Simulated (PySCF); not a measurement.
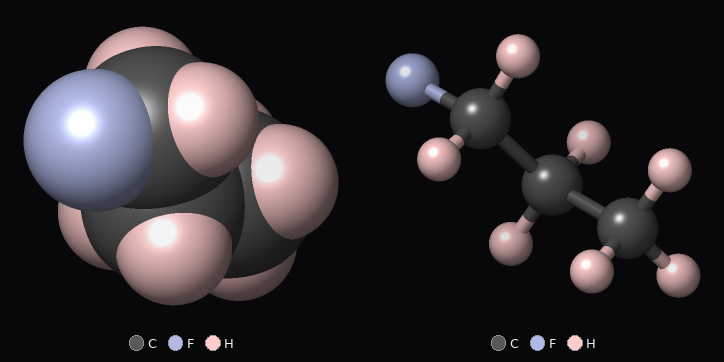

Two views of one molecule.

Computed geometry: GFN2-xTB optimisation. No frequency run is at hand to confirm it as a minimum.

> Which formula does it have?

C3H7F, 11 atoms: 3 carbon, 7 hydrogen and 1 fluorine.

> How many sets of symmetry-equivalent atoms are there?

8: 1 C, 1 C, 1 C, 1 F, 2 H, 1 H, 2 H, 2 H.

More results for the same structure follow; atom numbers are the same in all pictures, views and colours differ.

NMR shielding

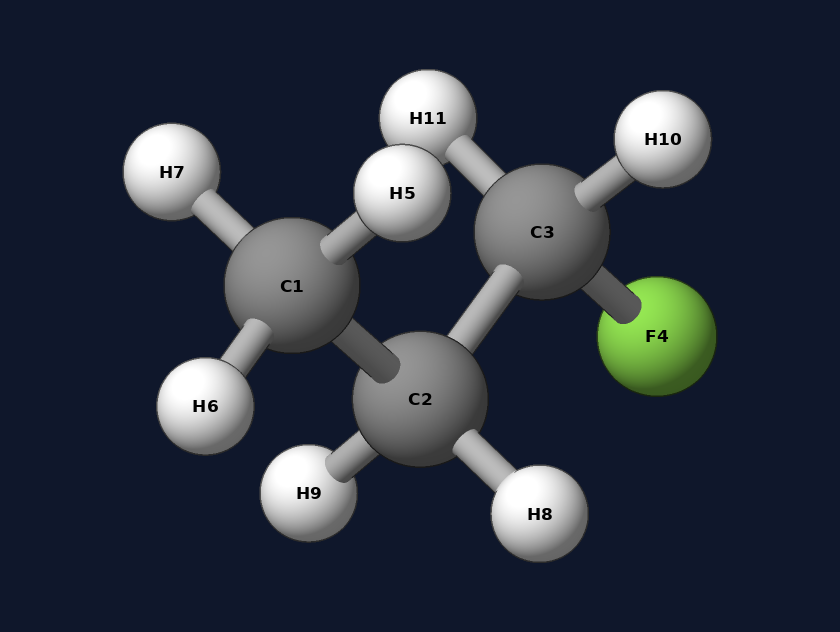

No frequency run is at hand to confirm it as a minimum. Method: GIAO PBE0/pcSseg-1 NMR shielding, non-relativistic, gas phase (PySCF 2.14.0). Principal shieldings σ11 ≤ σ22 ≤ σ33, span Ω = σ33 − σ11, skew κ = 3(σiso − σ22)/Ω.

Give the shielding tensors of the F atoms.

| atom | σ11 | σ22 | σ33 | σiso | Ω | κ |
| --- | --- | --- | --- | --- | --- | --- |
| F4 | 383.8 | 396.3 | 457.6 | 412.6 | 73.8 | 0.66 |

Shieldings and span in ppm.

Charges

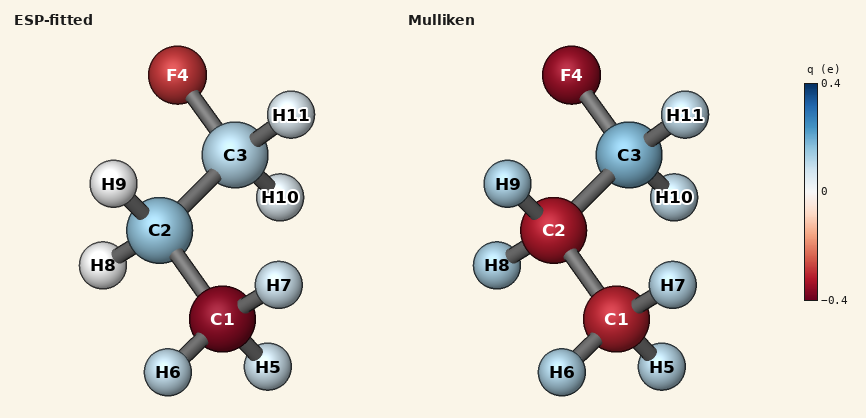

Atomic charges of one calculation by 2 schemes, on one colour scale. No frequency run is at hand to confirm it as a minimum. Computed with PBE0/pcSseg-1 (PySCF 2.14.0).

> Which scheme gives the most polar picture (largest mean size of the charges)?

The Mulliken charges are the largest in size here.

> On which atom do the schemes disagree most?

On C2 (from −0.32 to 0.15 e).

List the charges (e), one line for each set of equivalent atoms.

```
    atom  ESP-fitted  Mulliken
      C1       −0.36     −0.31
      C2        0.15     −0.32
      C3        0.12      0.17
      F4       −0.28     −0.34
  H5, H7        0.08      0.11
      H6        0.10      0.12
  H8, H9        0.00      0.13
H10, H11        0.05      0.10
```

Electronic properties

No frequency run is at hand to confirm it as a minimum. Properties computed with PBE0/pcSseg-1, gas phase (PySCF 2.14.0).

> What is the LUMO energy (Kohn–Sham orbital)?

1.45 eV.

> What is the HOMO energy (Kohn–Sham orbital)?

−9.18 eV.

> Give the dipole moment at this level.

1.93 D.

Spin–spin coupling

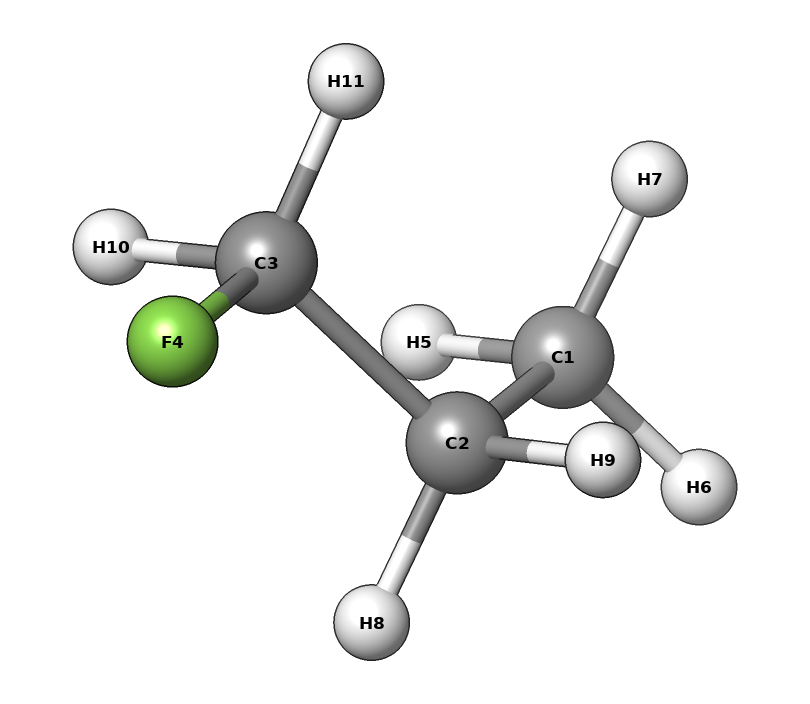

No frequency run is at hand to confirm it as a minimum. Properties computed with B3LYP/pcJ-1 indirect spin-spin coupling, non-relativistic, gas phase (PySCF 2.14.0). Isotopes: 13C, 19F, 1H.

Give the spin–spin coupling constants of these pairs, with the number of bonds between them: C3/F4, C2/F4, F4/H10, F4/H11, C1/F4, F4/H9, F4/H8.

```tsv
pair	bonds apart	J (Hz)
C3, F4	1	−224.1
C2, F4	2	17.5
F4, H10	2	52.7
F4, H11	2	52.7
C1, F4	3	11.4
F4, H9	3	7.8
F4, H8	3	7.6
```

Density functionals are unreliable for couplings to fluorine, so those rows may be far off.

Mulliken values depend strongly on the basis set and can even reverse the polarity of a bond.

Wall time of the runs with 11 atoms in the input: PBE0/pcSseg-1 NMR shielding, 5.2 s; B3LYP/pcJ-1 indirect spin-spin coupling, 12 s. They ran on one thread (processor not recorded). The times give a sense of scale, and aren't a controlled comparison.
